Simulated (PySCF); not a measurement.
## C2H7Ga: NMR shielding calculation

System: C2H7Ga, SMILES [CH3][GaH][CH3].
Method: GIAO PBE0/pcSseg-1 NMR shielding, non-relativistic, gas phase (PySCF 2.14.0).

The geometry comes from this level: GFN2-xTB. Figures and captions count atoms from 1; the log counts them from 0 in places.

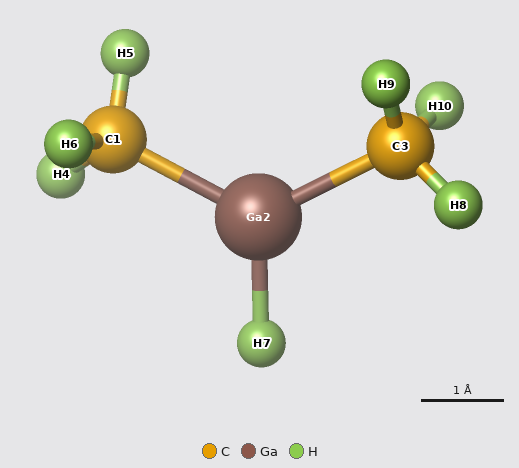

*The structure (ball-and-stick view, seen at a tilt; atoms are numbered from 1 in the order of the input). Sticks mark near contacts.*

### Key numbers

```csv
quantity,value
outcome,converged
total energy,−2004.697302 hartree
HOMO,−7.78 eV
LUMO,−1.09 eV
dipole moment,0.73 D
"isotropic shielding, C",183.0 ppm
"isotropic shielding, Ga",1053.8 ppm
"isotropic shielding, H",24.7 to 31.4 ppm
hardware,"1 CPU thread, shared host"
wall time,9 s
peak memory,0.49 GiB
```

### Notes

Settings chosen away from the usual ones: PBE0/pcSseg-1. Spin–orbit coupling is left out, which matters for the heavy atoms.

### Input
```
{"job": {"kind": "nmr", "xc": "PBE0", "basis": "pcSseg-1", "pop": false}, "charge": 0, "multiplicity": 1}
C      1.732914     0.284284    -0.217808
Ga     0.038160    -0.701339     0.322008
C     -1.754969     0.180046     0.698943
H      2.635823    -0.220813     0.137362
H      1.726695     1.300705     0.189117
H      1.811128     0.369432    -1.306056
H      0.119850    -2.288675     0.459487
H     -2.591850    -0.508845     0.553171
H     -1.903088     1.042740     0.041577
H     -1.805780     0.547120     1.728436
```

The first line tells a small driver script what to run in PySCF; the rest is the geometry in Å.

Launch command:
```bash
OMP_NUM_THREADS=1 python <driver script> task.json out
```

### Output
```
coarse grid: 35080 points
cycle   1  E = -2004.5882902649  dE = -6.954e-01  |g| = 1.023e+00  |ddm| = 2.709e+00
cycle   2  E = -2004.5167586498  dE =  7.153e-02  |g| = 1.210e+00  |ddm| = 1.147e+00
cycle   3  E = -2004.6966779343  dE = -1.799e-01  |g| = 6.581e-02  |ddm| = 7.238e-01
cycle   4  E = -2004.6972738237  dE = -5.959e-04  |g| = 7.748e-03  |ddm| = 5.111e-02
cycle   5  E = -2004.6972888227  dE = -1.500e-05  |g| = 2.862e-03  |ddm| = 9.697e-03
cycle   6  E = -2004.6972906226  dE = -1.800e-06  |g| = 7.497e-04  |ddm| = 2.799e-03
final grid: 73312 points
cycle   7  E = -2004.6973017847  dE =  1.518e-08  |g| = 8.408e-04  |ddm| = 1.633e-03
cycle   8  E = -2004.6973017080  dE =  7.666e-08  |g| = 1.004e-03  |ddm| = 1.558e-03
cycle   9  E = -2004.6973019707  dE = -2.626e-07  |g| = 5.552e-05  |ddm| = 8.225e-04
cycle  10  E = -2004.6973019712  dE = -5.098e-10  |g| = 1.231e-05  |ddm| = 3.853e-05
```

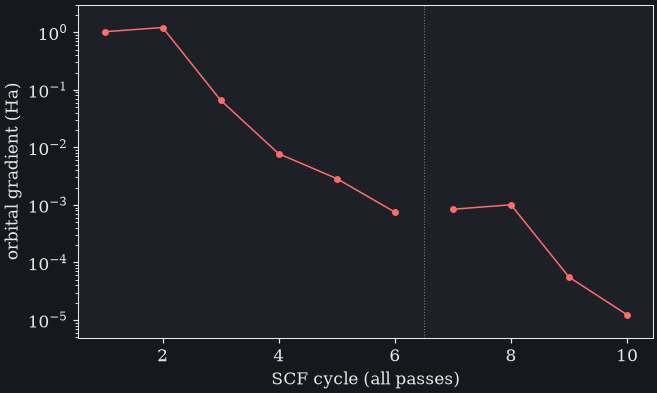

*Convergence of the self-consistent field: orbital gradient against the SCF cycle. The dotted line marks the change from a coarse to the final integration grid.*

The first 6 cycles use a coarse grid, the final grid takes over at cycle 7, and the field converges after 10 cycles in all.

```
converged SCF energy = -2004.6973019712

GIAO shielding tensors (ppm)
atom      isotropic    diamagn.    paramagn.     s11        s22        s33       span
  0 C      183.032     252.758     -69.726    162.441    189.290    197.364     34.923
  1 Ga    1053.815    2637.317   -1583.501    822.353   1020.002   1319.091    496.738
  2 C      183.053     252.780     -69.727    163.041    189.096    197.022     33.981
  3 H       30.902      29.473       1.429     26.623     27.980     38.103     11.480
  4 H       31.013      30.874       0.140     26.416     29.019     37.606     11.190
  5 H       31.408      30.299       1.109     27.384     28.082     38.758     11.375
  6 H       24.677      27.848      -3.171     19.880     20.454     33.697     13.818
  7 H       30.840      29.608       1.232     26.492     28.018     38.010     11.518
  8 H       31.075      31.094      -0.019     26.528     28.945     37.751     11.223
  9 H       31.411      29.741       1.670     27.312     28.202     38.720     11.407
```

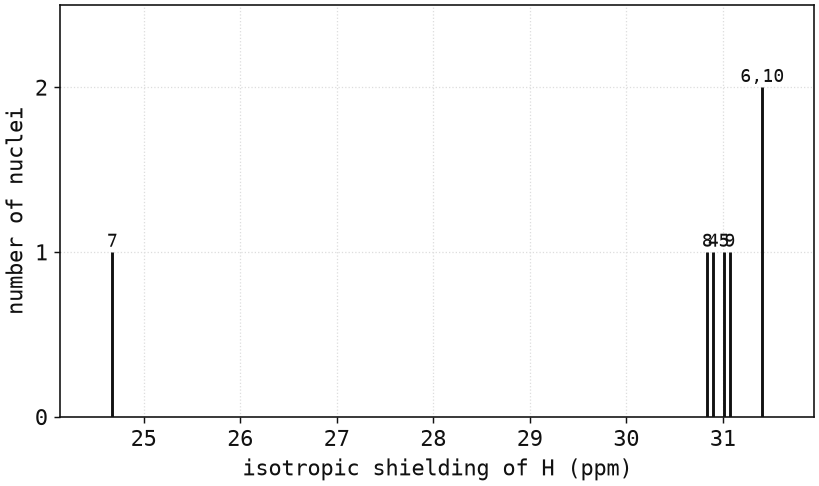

*Isotropic shieldings of the hydrogen nuclei in this fixed geometry, labelled by atom number; shielding grows to the right, so chemical shift grows to the left.*

The least shielded is H7 (24.7 ppm), the most shielded H10 (31.4 ppm).

Hardware used: one thread of Arm Neoverse N1. The machine was shared with other jobs.
